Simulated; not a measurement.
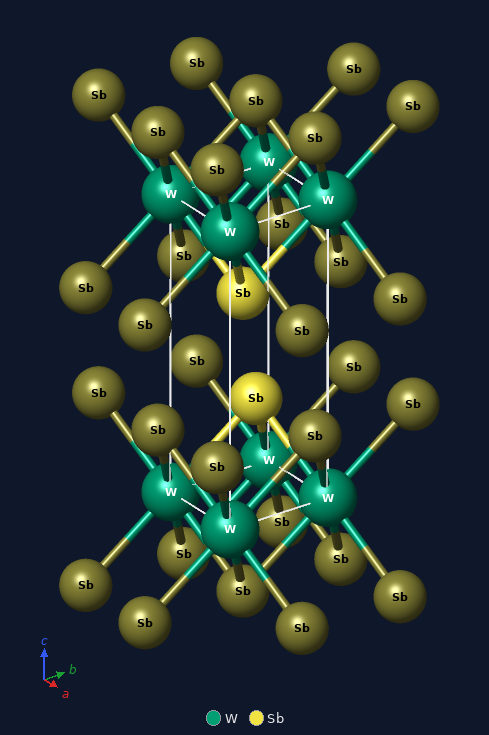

A ball-and-stick rendering, viewed slightly off an axis. The frame is the conventional unit cell; atoms at its boundary are shown with their periodic copies. Every bond is drawn to its end, so some atoms lie outside the box, in fainter colours.

Sb2W, space group P-3m1 (No. 164), a = 3.465 Å, b = 3.465 Å, c = 6.717 Å, α = 90.00°, β = 90.00°, γ = 120.00°. It goes back to a structure type filled with these elements by a generator (whether the compound takes this form wasn't checked). Earlier steps of the study, as a rule a relaxation of our own, may have changed the cell and positions, so they can lie some per cent off the listed ones. An electronic-structure calculation with the program was run on it.

This one geometry was computed with an electronic-structure code (DFT, plane waves, PAW) at four levels of theory: PBEsol, LDA, PBE with spin-orbit coupling and r2SCAN.

### Which level gives the highest pressure at this volume, and what does that say about its equilibrium volume?

Highest: PBE with spin-orbit coupling (0.2 GPa), which points to the largest equilibrium volume. Lowest, with the smallest volume: LDA (-6.5 GPa). Levels within 0.5 GPa of each other can't be told apart.

### How does the band gap change with the level of theory?

All levels give a metal.

### Collect the results in a table.

| level | cutoff (eV) | k-mesh of the run's cell | gap (eV) | pressure (GPa) |
| --- | --- | --- | --- | --- |
| PBEsol | 420 | 12×12×6 | metal | -4.3 |
| LDA | 420 | 12×12×6 | metal | -6.5 |
| PBE with spin-orbit coupling | 420 | 12×12×6 | metal | 0.2 |
| r2SCAN | 500 | 12×12×6 | metal | -1.6 |

Gaps are taken on the k-mesh, the band path or extra points of each run.

Wall-clock times with 3 atoms in the input: PBEsol single point, 2.8 s; LDA single point, 2.9 s; r2SCAN single point, 7.9 s; PBE single point with spin-orbit coupling, 22 s. They ran on 2 threads of Intel Xeon 6975P-C (Granite Rapids). Launch command: `dft run input.yaml --threads 2 --pin off --max-ram 2662MiB --backend cpu --events-out ev --progress --plain --runs-dir out`. The times give a sense of scale, and aren't a controlled comparison. The hosts were shared, so the times are rough. The program was a development build.
